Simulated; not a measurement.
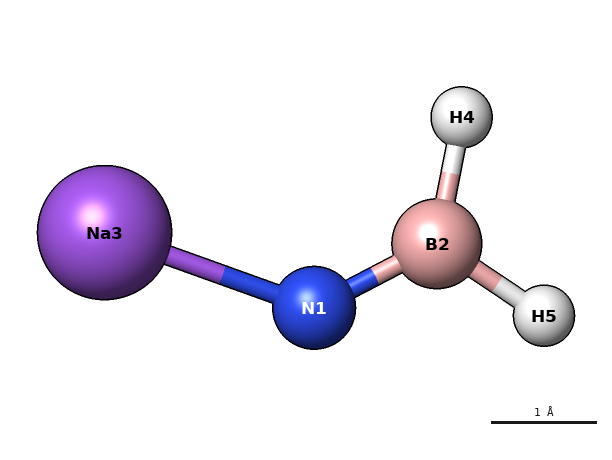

The view is orthographic, and the bar gives the scale. Charge −1, singlet. Computed geometry: PBE0-D4/def2-TZVPD optimisation. No frequency run is at hand to confirm it as a minimum.

Give an XYZ file in the frame of the picture: x to the right, y up, z towards the viewer, origin at the mean of the atomic positions.

```xyz
5
BH2NNa
N   -0.56  -0.62   0.10
B    0.62   0.00  -0.10
Na  -2.57   0.10   0.41
H    0.86   1.21  -0.16
H    1.65  -0.69  -0.25
```

Time and hardware: the PBE0-D4/def2-TZVPD run behind this (5 atoms in its input) took 14 s on 2 threads of Arm Neoverse V1. The host was shared, and the program was a development build.
